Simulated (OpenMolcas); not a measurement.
# A workflow on NS (Mononitrogen monosulfide)

Aim: the energy (doublet NS, ROHF/ANO-RCC-MB), then the energy (doublet NS, CASSCF(11,8)/ANO-RCC-VTZP), then a single-point energy (doublet NS, CASPT2(11,8)/ANO-RCC-VTZP), then a single-point energy (quartet NS, CASPT2(11,8)/ANO-RCC-VTZP) of NS. 

Program for the calculation: OpenMolcas 26.06.

## 1. The system as given

The species is NS (2 atoms), meant as a doublet with charge 0. SMILES: `[N]=S`. The shape is that of a GFN2-xTB optimisation.

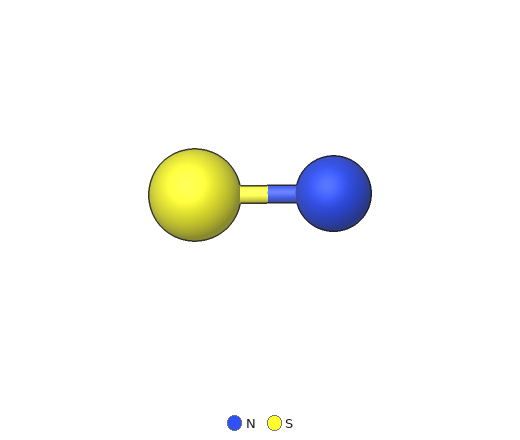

Viewed from a chosen angle; nitrogen blue, sulfur yellow.

## 2. A single-point energy at ROHF/ANO-RCC-MB (DKH2) (run 1)

step1.input

```
&GATEWAY
Coord
2
bohr
N      0.00000000     0.00000000     0.00000000
S      0.00000000     0.00000000     2.76500947
Basis=ANO-RCC-MB
Group=NoSym
&SEWARD
&SCF
UHF
Spin=2
PrOrbitals=0
&RASSCF
FileOrb=$Project.UnaOrb
Spin=2
Nactel=1 0 0
Inactive=11
Ras2=1
OutOrbitals=Canonical
OrbListing=Nothing
```

Started as:

```
$ export MOLCAS_MEM=1860
$ pymolcas step1.input > step1.log
```

The log of the run:

```text
--- Start Module: gateway ---
[...]
--- Stop Module: gateway /rc=_RC_ALL_IS_WELL_ ---
[...]
      Basis functions           14
[...]
--- Start Module: scf ---
[...]
       Convergence after  26 Iterations
[...]
::    Total SCF energy                               -452.8773979255
[...]
      Total spin, S                                     0.6444115878
[...]
--- Stop Module: scf /rc=_RC_ALL_IS_WELL_ ---
--- Start Module: rasscf ---
[...]
      Number of active orbitals                  1
[...]
      Spin quantum number                      0.5
[...]
      Active orbitals                            1
[...]
      Number of CSFs                             1
[...]
      Number of root(s) required                 1
[...]
      Convergence after 11 iterations
[...]
      printout of CI-coefficients larger than  0.05 for root  1
      energy=    -452.869642
      conf/sym  1     Coeff  Weight
             1  u   1.00000 1.00000
      Natural orbitals and occupation numbers for root  1
      sym 1:   1.000000
      ************************************************************************************************************************
      *                                                    Final results                                                     *
[...]
::    RASSCF root number  1 Total energy:   -452.86964244
[...]
      Total electronic charge=   23.000000
      Total            charge=   -0.000000
[...]
      Dipole Moment (debye):
      Origin of the operator (angstrom)=    0.0000    0.0000    1.0175
                   X=  9.3141E-14               Y= -1.9387E-12               Z=  4.5868E-01           Total=  4.5868E-01
      Quadrupole Moment (debye*angstrom):
[...]
--- Stop Module: rasscf /rc=_RC_ALL_IS_WELL_ ---
[...]
```

It took 2.2 s on 1 thread of Intel Xeon 6975P-C (Granite Rapids), shared host; peak memory 0.37 GiB.

## 3. A single-point energy at CASSCF(11,8)/ANO-RCC-VTZP (DKH2) (run 2)

step2.input

```
>>> EXPORT MOLCAS_PRINT=2
&gateway
coord
2
bohr
N      0.00000000     0.00000000     0.00000000
S      0.00000000     0.00000000     2.76500947
basis
ANO-RCC-MB
group
NoSym
&seward
&rasscf
fileorb
$CurrDir/step1.RasOrb
spin
2
nactel
11 0 0
inactive
6
ras2
8
orblisting
Nothing
>>> COPY $Project.RunFile RUNFIL1
>>> COPY $Project.RasOrb INPORB
&gateway
coord
2
bohr
N      0.00000000     0.00000000     0.00000000
S      0.00000000     0.00000000     2.76500947
basis
ANO-RCC-VTZP
group
NoSym
&seward
>>> COPY $Project.RunFile RUNFIL2
&expbas
&rasscf
fileorb
$Project.ExpOrb
spin
2
nactel
11 0 0
inactive
6
ras2
8
orblisting
Nothing
orbappear
Compact
```

Started as:

```
$ export MOLCAS_MEM=1860
$ pymolcas step2.input > step2.log
```

The log of the run:

```text
--- Start Module: gateway ---
[...]
--- Stop Module: gateway /rc=_RC_ALL_IS_WELL_ ---
[...]
      Basis functions           14
[...]
      Number of active orbitals                  8
[...]
      Spin quantum number                      0.5
[...]
      Active orbitals                            8
[...]
      Number of CSFs                          1008
[...]
      Number of root(s) required                 1
[...]
      Convergence after  5 iterations
[...]
      printout of CI-coefficients larger than  0.05 for root  1
      energy=    -452.971573
      conf/sym  11111111     Coeff  Weight
             3  222220u0   0.95679 0.91545
            36  222ud02u   0.05152 0.00265
            45  222uu02d  -0.06298 0.00397
            59  22u22ud0   0.06677 0.00446
            62  22u2du20  -0.09492 0.00901
            63  22u2ud20   0.08947 0.00800
[...]
      Natural orbitals and occupation numbers for root  1
      sym 1:   1.997894   1.986682   1.907056   1.967149   1.972012   0.106284   1.026982   0.035940
      ************************************************************************************************************************
      *                                                    Final results                                                     *
[...]
::    RASSCF root number  1 Total energy:   -452.97157340
[...]
      Basis functions           64
[...]
--- Start Module: expbas ---
[...]
--- Stop Module: expbas /rc=_RC_ALL_IS_WELL_ ---
--- Start Module: rasscf ---
[...]
      Convergence after 12 iterations
[...]
      Natural orbitals and occupation numbers for root  1
      sym 1:   1.997042   1.991974   1.971847   1.971521   1.916560   1.027138   0.092081   0.031836
      ************************************************************************************************************************
      *                                                    Final results                                                     *
[...]
::    RASSCF root number  1 Total energy:   -453.15278517
[...]
      Total electronic charge=   23.000000
      Total            charge=   -0.000000
[...]
      Dipole Moment (debye):
      Origin of the operator (angstrom)=    0.0000    0.0000    1.0175
                   X=  5.6877E-08               Y= -1.3532E-07               Z=  1.7471E+00           Total=  1.7471E+00
      Quadrupole Moment (debye*angstrom):
[...]
--- Stop Module: rasscf /rc=_RC_ALL_IS_WELL_ ---
[...]
```

It took 6.3 s on 1 thread of Intel Xeon 6975P-C (Granite Rapids), shared host; peak memory 0.41 GiB.

Run 3 isn't shown in full; the table further down has it.

## 4. The quartet: a single-point energy at CASPT2(11,8)/ANO-RCC-VTZP (DKH2, ipea shift 0.25 Eh, pt2 variant SS) (run 4)

step4.input

```
&GATEWAY
  Coord
  2
  angstrom
  N        0.000000       0.000000       0.000000
  S        0.000000       0.000000       1.463180
  Basis = ANO-RCC-VTZP
  Group = NoSym

&SEWARD

&RASSCF
  FileOrb = $CurrDir/step2.RasOrb
  Spin = 4
  Nactel = 11 0 0
  Inactive = 6
  Ras2 = 8
  OrbListing = Nothing
  OrbAppear = Compact

&CASPT2
  Imaginary = 0.2
```

Started as:

```
$ export MOLCAS_MEM=1860
$ pymolcas step4.input > step4.log
```

The log of the run:

```text
--- Start Module: gateway ---
[...]
--- Stop Module: gateway /rc=_RC_ALL_IS_WELL_ ---
[...]
      Basis functions           64
[...]
--- Start Module: rasscf ---
[...]
      Number of active orbitals                  8
[...]
      Spin quantum number                      1.5
[...]
      Active orbitals                            8
[...]
      Number of CSFs                           504
[...]
      Number of root(s) required                 1
[...]
      Convergence after 12 iterations
[...]
      printout of CI-coefficients larger than  0.05 for root  1
      energy=    -452.996035
      conf/sym  11111111     Coeff  Weight
             1  2222uuu0   0.98766 0.97548
            72  2220uuu2   0.07147 0.00511
            74  22udu2uu   0.06175 0.00381
           122  22uuu2ud   0.08071 0.00651
      Natural orbitals and occupation numbers for root  1
      sym 1:   1.998198   1.995183   1.986926   1.975856   1.001740   1.012350   0.999234   0.030512
      ************************************************************************************************************************
      *                                                    Final results                                                     *
[...]
::    RASSCF root number  1 Total energy:   -452.99603541
[...]
      Total electronic charge=   23.000000
      Total            charge=   -0.000000
[...]
      Dipole Moment (debye):
      Origin of the operator (angstrom)=    0.0000    0.0000    1.0175
                   X=  1.5823E-07               Y=  3.1801E-09               Z=  1.3949E+00           Total=  1.3949E+00
      Quadrupole Moment (debye*angstrom):
[...]
--- Stop Module: rasscf /rc=_RC_ALL_IS_WELL_ ---
[...]
--- Start Module: caspt2 ---
[...]
      E2 (Variational):          -0.2714530732
      Total energy:            -453.2674884817
[...]
      Reference weight:           0.91383
[...]
::    CASPT2 Root  1     Total energy:   -453.26748848
[...]
--- Stop Module: caspt2 /rc=_RC_ALL_IS_WELL_ ---
[...]
```

Wall time 4.5 s (1 thread of Intel Xeon 6975P-C (Granite Rapids), shared host); peak memory 0.41 GiB.

## 5. All runs side by side

| run | level | active rule | inactive | partner | energy (Eh) | dipole moment (D) of the reference | wall time |
| --- | --- | --- | --- | --- | --- | --- | --- |
| 1 | ROHF/ANO-RCC-MB (DKH2) | – | – | base | -452.869642 | 0.46 | 2.2 s |
| 2 | CASSCF(11,8)/ANO-RCC-VTZP (DKH2) | frontier window | 6 | base | -453.152785 | 1.75 | 6.3 s |
| 3 | CASPT2(11,8)/ANO-RCC-VTZP (DKH2, ipea shift 0.25 Eh, pt2 variant SS) | frontier window | 6 | base | -453.416633 | 1.75 | 4.8 s |
| 4 | CASPT2(11,8)/ANO-RCC-VTZP (DKH2, ipea shift 0.25 Eh, pt2 variant SS) | frontier window | 6 | other spin | -453.267488 | 1.39 | 4.5 s |

## 6. Results

| quantity | value |
| --- | --- |
| quartet: total energy | -453.26749 Eh |
| quartet: dipole moment (CASSCF density) | 1.39 D |
| vertical energy of the quartet above the doublet | 4.058 eV |

What this shows: At this shape the quartet lies 4.06 eV (94 kcal/mol) above the doublet. In run 1 the basis is minimal, so the values are rough. All runs together took 18 s, the longest 6.3 s.
